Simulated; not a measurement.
# Ag wire along [110], 5 atoms a period: bands by functional and under strain, part 2 of 3

Wanted: the relaxed geometry and the bands of the Ag wire along [110], 5 atoms a period.

DFT PBE, plane waves, PAW; relaxation of a wire's period (the session's first sound run).

So far. Step 2 (The relaxed wire): The cell's length comes to 2.798 Å with spin left out. 2 contacts a cell pass between under 1.1 and over 1.27 times the sum of covalent radii, so the wire has rearranged from the shape that names it.

### 3. The perfect wire

This step: DFT PBE, plane waves, PAW; channels and complex bands of a perfect wire.

At the relaxed period the Bloch states of the perfect wire are found at each energy: those that move forward count the open channels, and those that decay describe how a disturbance dies away inside the wire itself. An energy step of 0.035 eV is under the 0.039 eV that the program asks for its thermal average at 300 K.

File input.yaml:

```yaml
crystal:
  lattice:
    - [10.95, 0.0, 0.0]
    - [0.0, 11.202, 0.0]
    - [0.0, 0.0, 2.7979716471]
  atoms:
    - { symbol: Ag, position: [0.615873994, 0.730742212, 0.0] }
    - { symbol: Ag, position: [0.432919517, 0.422987001, 0.0] }
    - { symbol: Ag, position: [0.409037841, 0.641625334, 0.5] }
    - { symbol: Ag, position: [0.583322154, 0.260118237, 0.5] }
    - { symbol: Ag, position: [0.648344211, 0.50995951, 0.5] }
kpoints:
  mp_grid: { grid: [1, 1, 29] }
  band_path: { path: ["Γ", Z], npoints: 50 }
scf:
  occupations: { method: fermi_dirac, width: 0.05 }
hamiltonian:
  xc: pbe
output:
  transmission:
    e_range: [-2, 2]
    de: 0.035
    kmesh: [1, 1]
    reduced_basis: true
    leads: [[0, 0]]
  dos: { e_range: [-5, 4] }
  write_potential: true
  write_density: true
  volumetric_format: npy
  elf: true
```

On the command line:

```sh
$ dft run input.yaml --threads 8 --pin off --max-ram 16384MiB --backend cpu --events-out ev --progress --plain --runs-dir out
```

Numbers of over 12 decimals in the logs are rounded to 6 here.

The program printed:

```text
[...]
Crystal: 5 atoms, lattice volume = 343.205 Å³
Basis set: ecut = 420 eV, 6757 PW (Γ)
Bands: 57, of which v1, the nominal top of the filled ones, is band 48 counted from 1 (47 counted from 0)
Symmetry: 2 space group operations
[...]
k-points: 15 of 29
[...]
SCF iter   1: F=—  HF=-37949.612130 eV  |F-HF|=—  |Δ(HF+E_count)|=         —  Δρ=1.59e-3  dr2=5.97e-2  ethr=1.77e-3  ⟨swp⟩=7.7  Hψ=3566  notcnv=0  defer=6
[...]
SCF iter   8: F=-37949.607649 eV  HF=-37949.607649 eV  |F-HF|=1.07e-8  |Δ(HF+E_count)|=   2.55e-8  Δρ=2.94e-6  dr2=2.85e-8  ethr=1.05e-10  ⟨swp⟩=11.8  Hψ=2905  notcnv=0
SCF 1 converged in 8 iterations: F = -37949.607649 eV  dr2 = 2.85e-8
[...]
NSCF: frozen V_eff on 51 k-points
transmission: 4 of 24 steps passed
transmission: 8 of 24 steps passed
[...]
transmission: 24 of 24 steps passed
WARN: The output density's exchange-correlation potential varies sharply where the density is thin. Do not read a vacuum level from v_tot or v_xc, or from such a field of the output density. On a cell that repeats whose density bears no net charge and no dipole along the vacuum's axis use v_es (v_loc + v_h of the components); under efield.dipole_correction with no amplitude use v_es + v_field, which holds any externa [...]
SCF converged after 8 iterations
Free energy (F): -37949.607649 eV
[...]
Internal energy: -37949.592423 eV  (E = F + TS)
E sigma→0 (E₀):  -37949.600036 eV
Entropy (-TS):   -0.015226 eV (-3.045 meV/atom)
Fermi energy:    1.079322 eV
[...]
--- Band table (eV; the first three rows and the last of 15) ---
  k-point 0: bands = [... 44 lower, -1.6773, -1.5793, -1.5698, -0.4099, 0.6101, 1.5303, 2.3674, 3.1166, ... 5 higher]
  k-point 1: bands = [... 44 lower, -1.7234, -1.6119, -1.5032, -0.3813, 0.6412, 1.5608, 2.4107, 3.1582, ... 5 higher]
  k-point 2: bands = [... 44 lower, -1.7849, -1.6697, -1.3960, -0.2988, 0.7314, 1.6502, 2.5371, 3.2810, ... 5 higher]
  k-point 14: bands = [... 44 lower, -1.4688, 1.7364, 2.5361, 2.9855, 3.4021, 4.5756, 5.2320, 5.8370, ... 5 higher]
--- Transmission ---
  basis      : 1081 plane waves across, 4 finite elements along
  points     : 1, standing for a mesh of 1 x 1
  filling    : by the input's occupations and mesh, since the crystals that have channels conduct as metals do. If one of these is a semiconductor, that mesh has misplaced its level
  energies   : 115 from -2.000000 to 1.990000 eV about the Fermi level, 0.035000 eV apart; the leads are filled to 0.000000 eV, and channels, transmission and decay are at -0.005000 eV
  crystal 0  : Ag5, at the sites [0, 0], period 2.7980 Å: whole cells are its period
    offset         : up to 0.0000 Å between an atom of the period and one for which it stands
    filled         : 11.4 meV under the level at which it is neutral
    channels       : 4.000000e0 a spin
    conductance    : 2.5266e14 S/m² at 300 K; may be off by some 0.0 % by where its bands' edges are placed, 0.0 % from the distance to neutral
```

Elapsed: 67 s, on 8 threads of Intel Xeon Platinum 8488C (Sapphire Rapids), shared host; peak memory 3 GiB; 7.1 min of CPU time.

This step gave:

```yaml
energy_at_zero_smearing: -37949.6000 eV
channels_at_the_energy_nearest_the_fermi_level_one_spin: 4
conductance_of_the_lead_as_this_run_defines_it: 4.000 G₀
band_gap: 0 eV
```

The open channels of the lead, one spin by energy, zero at the Fermi level:

```tsv
energy (eV)	open channels of the lead, one spin
-2.000	2
-1.790	2
-1.615	2
-1.405	3
-1.195	3
-0.985	3
-0.810	3
-0.600	3
-0.390	4
-0.215	4
-0.005	4
0.205	4
0.415	4
0.590	5
0.800	5
1.010	4
1.185	5
1.395	6
1.605	6
1.815	6
```

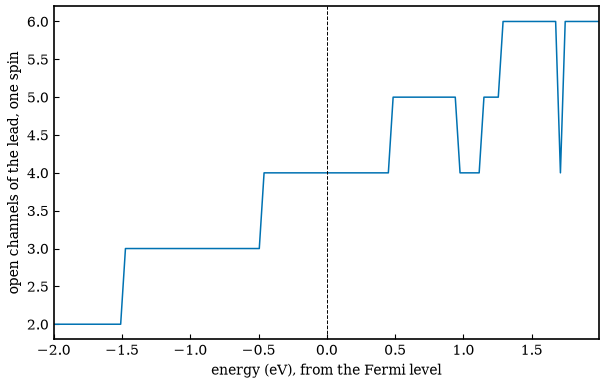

Open channels of the lead, one spin, plotted against energy.

The slowest values at each energy, most degenerate partners merged, listed up to 1.5 1/Å. Table of Im kz of the slowest decaying states by energy, zero at the Fermi level:

```tsv
energy (eV)	decay 1 (Å⁻¹)	decay 2 (Å⁻¹)	decay 3 (Å⁻¹)	decay 4 (Å⁻¹)
-2.000	0.271	0.349	0.349	0.393
-1.510	0.0654	0.348	0.413	0.439
-0.985	0.286	0.411	0.433	0.507
-0.495	0.0699	0.377	0.406	0.495
-0.005	0.283	0.368	0.468	0.513
0.485	0.307	0.426	0.477	0.630
1.010	0.00718	0.190	0.360	0.423
1.500	0.269	0.351	0.571	0.725
```

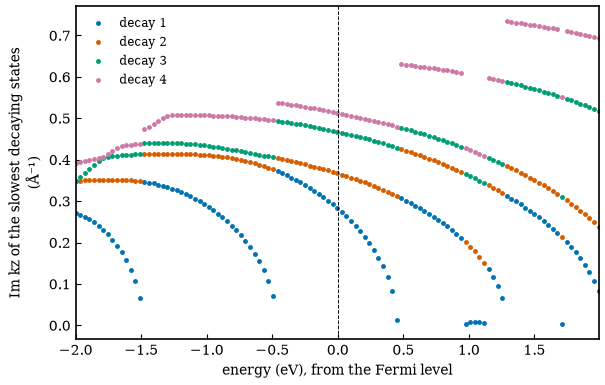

Im kz of the slowest decaying states against energy.

Electronic bands along the path, in eV, zero at the Fermi level:

```tsv
point	band 45	band 46	band 47	band 48	band 49	band 50	band 51	band 52
Γ	-2.76	-2.66	-2.65	-1.49	-0.47	0.45	1.29	2.04
Z	-2.54	0.97	1.14	2.11	2.21	3.54	4.09	4.82
```

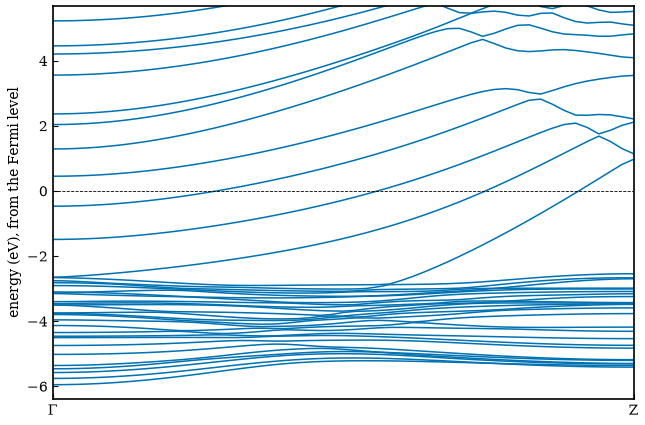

Electronic bands along the path.

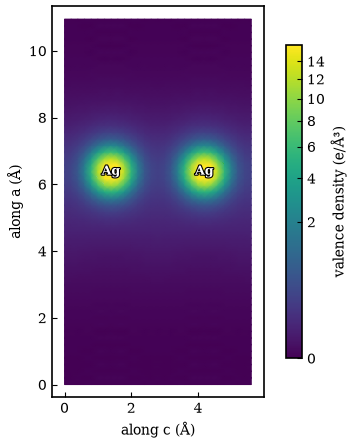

Valence density in the ca plane at fractional y = 0.260, with atoms of Ag within 0.2 Å of it. It is the smooth field of the valence electrons, not physical close to the nuclei. The colour scale is stretched toward low values.

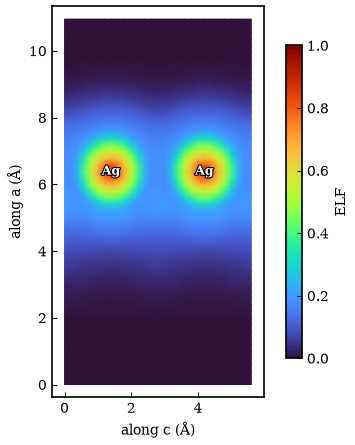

ELF in the ca plane at fractional y = 0.260, with atoms of Ag within 0.2 Å of it. It is the smooth field of the valence electrons, not physical close to the nuclei.

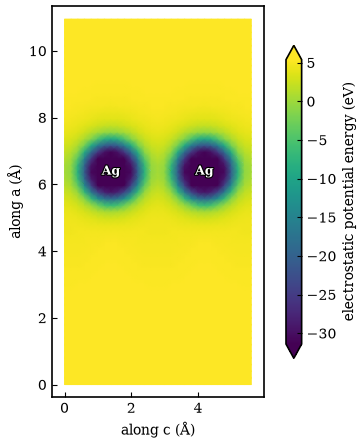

Electrostatic potential energy in the ca plane at fractional y = 0.260, with atoms of Ag within 0.2 Å of it. With pseudopotentials it is smooth inside the atoms' cores, unlike the true potential.

By hand: the program gives 2.5266 × 10^14 S/m² over the cell's cross-section of 122.66 Å² = 1.227 × 10^-18 m², so one cell conducts 3.099 × 10^-4 S. Divided by G0 = 2e²/h = 7.748 × 10^-5 S this is 4.00 G0, a resistance of 3.23 kΩ.

At the computed energy nearest the Fermi level there are 4 channels a spin, and the thermal average gives 4.00 G₀.

### 4. Another level of theory, level LDA, cutoff 420 eV

This step: DFT LDA, plane waves, PAW; bands of a perfect wire at the PBE geometry.

The atoms stay at the PBE geometry and the functional changes. At fixed atoms LDA and the gradient-corrected functionals usually give like bands; this run checks that. Against the first PBE run of this kind, the mesh along the wire has 22 points against 29.

input.yaml, the sections that differ from step 3:

```yaml
kpoints:
  mp_grid: { grid: [1, 1, 22] }
  band_path: { path: ["Γ", Z], npoints: 50 }
hamiltonian:
  xc: lda
# crystal, scf: as in step 3
# output: removed
```

The program printed:

```text
[...]
Crystal: 5 atoms, lattice volume = 343.205 Å³
Basis set: ecut = 420 eV, 6757 PW (Γ)
Bands: 57, of which v1, the nominal top of the filled ones, is band 48 counted from 1 (47 counted from 0)
Symmetry: 2 space group operations
[...]
k-points: 12 of 22
[...]
SCF iter   1: F=—  HF=-37285.878055 eV  |F-HF|=—  |Δ(HF+E_count)|=         —  Δρ=6.38e-3  dr2=1.89e-1  ethr=1.77e-3  ⟨swp⟩=7.8  Hψ=2862  notcnv=0  defer=8
[...]
SCF iter   9: F=-37285.834859 eV  HF=-37285.834859 eV  |F-HF|=4.01e-8  |Δ(HF+E_count)|=   2.38e-8  Δρ=3.12e-6  dr2=5.30e-8  ethr=1.05e-10  ⟨swp⟩=14.2  Hψ=2135  notcnv=0
SCF 1 converged in 9 iterations: F = -37285.834859 eV  dr2 = 5.30e-8
[...]
SCF converged after 9 iterations
Free energy (F): -37285.834859 eV
[...]
Internal energy: -37285.815126 eV  (E = F + TS)
E sigma→0 (E₀):  -37285.824992 eV
Entropy (-TS):   -0.019733 eV (-3.947 meV/atom)
Fermi energy:    0.640490 eV
[...]
--- Band table (eV; the first three rows and the last of 12) ---
  k-point 0: bands = [... 44 lower, -2.0048, -1.9609, -1.9026, -0.8255, 0.1998, 1.1151, 2.0053, 2.7260, ... 5 higher]
  k-point 1: bands = [... 44 lower, -2.0787, -1.9554, -1.8491, -0.7759, 0.2537, 1.1680, 2.0823, 2.7986, ... 5 higher]
  k-point 2: bands = [... 44 lower, -2.1441, -2.0417, -1.7012, -0.6369, 0.4066, 1.3205, 2.3022, 3.0098, ... 5 higher]
  k-point 11: bands = [... 44 lower, -1.7962, 1.6152, 1.7822, 2.7547, 2.8621, 4.1792, 4.7265, 5.4653, ... 5 higher]
```

The job ended after 6.1 s (8 threads; peak memory 1.3 GiB).

Numbers from this step:

| Property | Result |
| --- | --- |
| energy at zero smearing | -37285.8250 eV |

Electronic bands along the path, in eV, zero at the Fermi level:

```tsv
point	band 45	band 46	band 47	band 48	band 49	band 50	band 51	band 52
Γ	-2.65	-2.60	-2.54	-1.47	-0.44	0.47	1.36	2.09
Z	-2.44	0.97	1.14	2.11	2.22	3.54	4.09	4.82
```

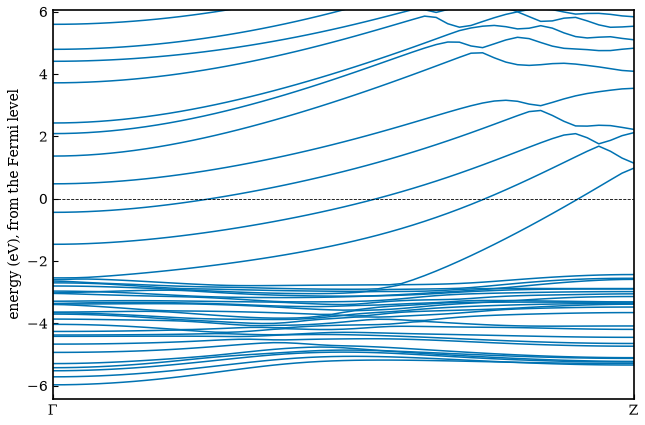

Electronic bands along the path.

Bands cross the Fermi level, as under PBE at the relaxed period.

### 5. Levels at the same atoms, level PBEsol, cutoff 420 eV

This step: DFT PBEsol, plane waves, PAW; bands of a perfect wire at the PBE geometry.

The atoms stay at the PBE geometry and the functional changes. At fixed atoms LDA and the gradient-corrected functionals usually give like bands; this run checks that. Against the first PBE run of this kind, the mesh along the wire has 22 points against 29.

Edit input.yaml of step 4 so:

```diff
@@ -17,2 +17,2 @@
 hamiltonian:
-  xc: lda
+  xc: pbesol
```

The program printed:

```text
[...]
Crystal: 5 atoms, lattice volume = 343.205 Å³
Basis set: ecut = 420 eV, 6757 PW (Γ)
Bands: 57, of which v1, the nominal top of the filled ones, is band 48 counted from 1 (47 counted from 0)
Symmetry: 2 space group operations
[...]
k-points: 12 of 22
[...]
--- Band table (eV; the first three rows and the last of 12) ---
  k-point 0: bands = [... 44 lower, -1.7539, -1.6853, -1.6505, -0.5332, 0.4946, 1.4185, 2.2731, 3.0037, ... 5 higher]
  k-point 1: bands = [... 44 lower, -1.8257, -1.7023, -1.5786, -0.4836, 0.5487, 1.4715, 2.3496, 3.0762, ... 5 higher]
  k-point 2: bands = [... 44 lower, -1.8928, -1.7894, -1.4261, -0.3444, 0.7020, 1.6246, 2.5681, 3.2868, ... 5 higher]
  k-point 11: bands = [... 44 lower, -1.5432, 1.8875, 2.0658, 3.0299, 3.1311, 4.4711, 5.0520, 5.7942, ... 5 higher]
[key lines of the parts left out:]
SCF converged after 9 iterations
Free energy (F): -37607.051401 eV
Fermi energy:    0.931304 eV
```

It took 6.1 s on 8 threads; peak memory 1.3 GiB.

The electronic bands at the labelled points (eV, zero at the Fermi level):

```tsv
point	band 45	band 46	band 47	band 48	band 49	band 50	band 51	band 52
Γ	-2.69	-2.62	-2.58	-1.46	-0.44	0.49	1.34	2.07
Z	-2.47	0.96	1.13	2.10	2.20	3.54	4.12	4.86
```

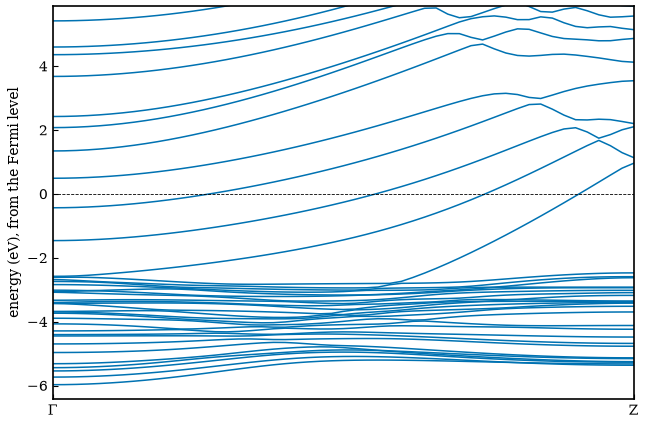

Electronic bands along the path.

Bands cross the Fermi level, as under PBE at the relaxed period.

### 6. Levels at the same atoms, level r2SCAN, cutoff 500 eV

This step: DFT r2SCAN, plane waves, PAW; bands of a perfect wire at the PBE geometry.

The atoms stay at the PBE geometry and the functional changes. r2SCAN also reads the kinetic-energy density; it often gives larger moments and wider gaps than PBE, at a higher cost. Against the first PBE run of this kind, the cutoff is 500 eV against 420 and the mesh along the wire has 22 points against 29.

Edit input.yaml of step 5 so:

```diff
@@ -17,2 +17,2 @@
 hamiltonian:
-  xc: pbesol
+  xc: r2scan
```

The program printed:

```text
[...]
Crystal: 5 atoms, lattice volume = 343.205 Å³
Basis set: ecut = 500 eV, 8677 PW (Γ), exchange–correlation on 320×360×96 points (64 copies of the dense FFT grid, shifted against one another)
Bands: 57, of which v1, the nominal top of the filled ones, is band 48 counted from 1 (47 counted from 0)
Symmetry: 2 space group operations
[...]
k-points: 12 of 22
[...]
--- Band table (eV; the first three rows and the last of 12) ---
  k-point 0: bands = [... 44 lower, -2.0083, -1.8948, -1.7090, -0.4838, 0.6066, 1.5947, 2.4436, 3.2449, ... 5 higher]
  k-point 1: bands = [... 44 lower, -2.0614, -1.9406, -1.6286, -0.4333, 0.6611, 1.6485, 2.5192, 3.3175, ... 5 higher]
  k-point 2: bands = [... 44 lower, -2.1406, -2.0314, -1.4589, -0.2898, 0.8171, 1.8046, 2.7363, 3.5293, ... 5 higher]
  k-point 11: bands = [... 44 lower, -1.7783, 2.1209, 2.2767, 3.3202, 3.4305, 4.7828, 5.3379, 6.1106, ... 5 higher]
[key lines of the parts left out:]
SCF converged after 9 iterations
Free energy (F): -38015.874059 eV
Fermi energy:    1.080372 eV
```

The job ended after 11 s (8 threads; peak memory 2.1 GiB; 85 s of CPU time).

Bands cross the Fermi level, as under PBE at the relaxed period.

### 7. With spin-orbit coupling

This step: DFT PBE, plane waves, fully relativistic PAW; bands of a perfect wire with spin-orbit coupling.

Spin-orbit coupling mixes the spins and splits bands that cross or touch without it, so it can open or close channels. Fully relativistic datasets take the place of the scalar ones. Against the first PBE run of this kind, the mesh along the wire has 18 points against 29.

Edit input.yaml of step 6 so:

```diff
@@ -12,3 +12,3 @@
 kpoints:
-  mp_grid: { grid: [1, 1, 22] }
+  mp_grid: { grid: [1, 1, 18] }
   band_path: { path: ["Γ", Z], npoints: 50 }
@@ -17,2 +17,6 @@
 hamiltonian:
-  xc: r2scan
+  xc: pbe
+  pseudopotentials: { kind: paw_fr }
+magnetization:
+  noncollinear: true
+  spin_orbit: true
```

The program printed:

```text
[...]
non-collinear run that drives no moment, with spin-orbit: no starting moment large enough to seed its density (crystal.atoms[].spin), no starting occupations that ask for one, no magnetisation constraint and no magnetic field, so the semilocal B_xc is pinned to zero
Crystal: 5 atoms, lattice volume = 343.205 Å³
Basis set: ecut = 420 eV, 6757 PW (Γ)
Bands: 114, of which v1, the nominal top of the filled ones, is band 95 counted from 1 (94 counted from 0)
Symmetry: 2 space group operations + 2 with time reversal
[...]
k-points: 10 of 18
Projection manifold: j_resolved (fully-relativistic pseudo-atomic orbitals)
[...]
SCF iter   1: F=—  HF=-37962.083524 eV  |F-HF|=—  |Δ(HF+E_count)|=         —  Δρ=2.47e-2  dr2=2.90e0  dr2_m=0.00e0 (ungated)  ethr=2.96e-3  |M|=0.00e0 ∫|m|=0.00e0 μB  |m|>n=0.0e0 m-floor=0.0e0 τ_xc=0.0e0  β_m=1.00  ⟨swp⟩=4.1  Hψ=7617  notcnv=0  defer=2
[...]
spin=Noncollinear: LDOS preconditioning applied to the charge; magnetization (m_x, m_y, m_z) channels mix plain (no charge-response kernel on spin).
SCF iter   2: F=—  HF=-37963.009538 eV  |F-HF|=—  |Δ(HF+E_count)|=   9.26e-1  Δρ=3.85e-2  dr2=5.59e0  dr2_m=0.00e0 (ungated)  ethr=2.96e-3  |M|=0.00e0 ∫|m|=0.00e0 μB  |m|>n=0.0e0 m-floor=0.0e0 τ_xc=0.0e0  β_m=0.51  ⟨swp⟩=3.6  Hψ=2612  notcnv=0  defer=32
[...]
SCF iter  10: F=-37961.345325 eV  HF=-37961.345325 eV  |F-HF|=1.46e-11  |Δ(HF+E_count)|=   7.93e-8  Δρ=2.15e-6  dr2=2.15e-8  dr2_m=0.00e0 (ungated)  ethr=1.05e-10  |M|=0.00e0 ∫|m|=0.00e0 μB  |m|>n=0.0e0 m-floor=0.0e0 τ_xc=0.0e0  ⟨swp⟩=2.9  Hψ=2494  notcnv=0
SCF 1 converged in 10 iterations: F = -37961.345325 eV  dr2 = 2.15e-8
[...]
SCF converged after 10 iterations
Magnetization: |M| = 0.0000 μB,  M = (+0.0000, +0.0000, +0.0000) μB
Absolute magnetization: 0.0000 μB (∫|m|)
  site 0: m = (+0.0000, +0.0000, +0.0000) μB, |m| = 0.0000 μB  (R = 1.15 Å)
  site 1: m = (+0.0000, +0.0000, +0.0000) μB, |m| = 0.0000 μB  (R = 1.15 Å)
  site 2: m = (+0.0000, +0.0000, +0.0000) μB, |m| = 0.0000 μB  (R = 1.15 Å)
  site 3: m = (+0.0000, +0.0000, +0.0000) μB, |m| = 0.0000 μB  (R = 1.15 Å)
  site 4: m = (+0.0000, +0.0000, +0.0000) μB, |m| = 0.0000 μB  (R = 1.15 Å)
Free energy (F): -37961.345325 eV
[...]
Internal energy: -37961.332154 eV  (E = F + TS)
E sigma→0 (E₀):  -37961.338739 eV
Entropy (-TS):   -0.013171 eV (-2.634 meV/atom)
Fermi energy:    1.077055 eV
[...]
--- Band table (eV; the first three rows and the last of 10) ---
  k-point 0: bands = [... 91 lower, -1.5063, -1.4984, -1.4984, -0.3921, -0.3921, 0.6106, 0.6106, 1.5332, ... 15 higher]
  k-point 1: bands = [... 91 lower, -1.5475, -1.4100, -1.3804, -0.3203, -0.3191, 0.6854, 0.6949, 1.6091, ... 15 higher]
  k-point 2: bands = [... 91 lower, -1.6463, -1.2160, -1.1877, -0.1203, -0.1193, 0.9045, 0.9192, 1.8307, ... 15 higher]
  k-point 9: bands = [... 91 lower, 2.0572, 2.2315, 2.2315, 3.1814, 3.1814, 3.2808, 3.2808, 4.6194, ... 15 higher]
```

Wall time 48 s (8 threads); peak memory 4.4 GiB; 6 min of CPU time.

This step gave:

```
energy at zero smearing : -37961.3387 eV
```

The electronic bands at the labelled points (eV, zero at the Fermi level):

```tsv
point	band 93	band 94	band 95	band 96	band 97	band 98	band 99	band 100
Γ	-2.58	-2.58	-1.47	-1.47	-0.47	-0.47	0.46	0.46
Z	1.15	1.15	2.10	2.10	2.20	2.20	3.54	3.54
```

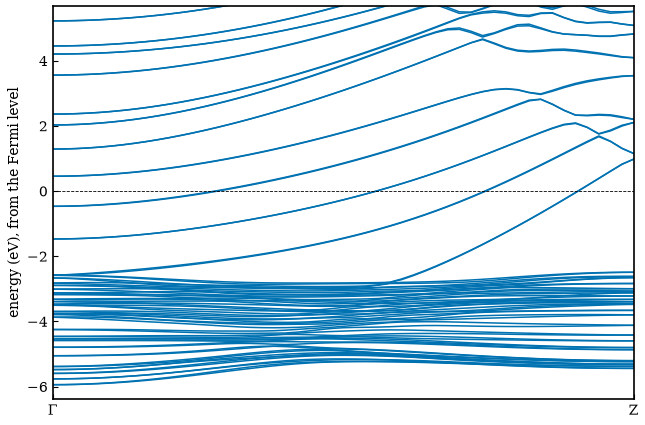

Electronic bands along the path.

Bands cross the Fermi level, as under PBE at the relaxed period, with no moment.

(Continued in part 3 of 3.)

[Logs are printed without paths, hosts, clocks, repeated set-up lines and the standing remarks that a program may print on its own settings, such as how far it seeks lower states.]

[Hosts, paths, dates, database ids (printed as entryN), source tags and the programs' standing remarks are cut or masked in the printed files.]
